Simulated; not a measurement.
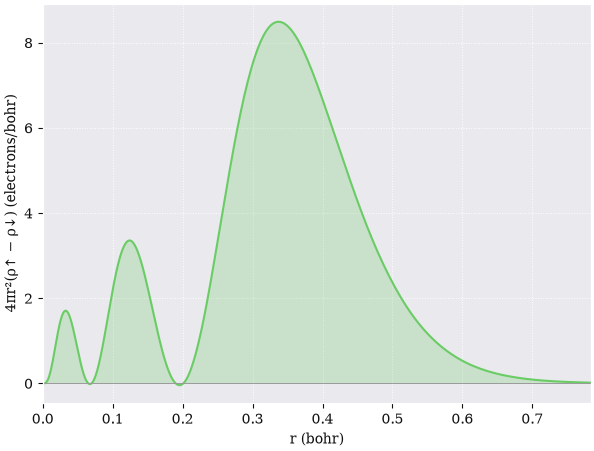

Po⁵²⁺ (Z = 84, 32 electrons); electrons: [Ar] 3d10 4s2 4p2 (high spin). Computed with the in-house radial solver: scalar-relativistic Kohn-Sham, r2SCAN, spin-polarised, spherical densities, finite nucleus.

```
Z 84
configuration [Ar] 3d10 4s2 4p2 5s0 4d0
relativity scalar-relativistic
functional r2scan,r2scan
spin polarised
nucleus finite rms 5.5628 fm
c 137.035999084
```

The plot shows the radial spin density.

**What does the plot show?**

The curve integrates to 2 unpaired electrons, held by 4p (+2). Its largest value, 8.49 electrons/bohr, lies near r = 0.34 bohr. Regions of the opposite sign are negligible.

Run time: the run behind this needed 0.14 s on one thread (processor not recorded).
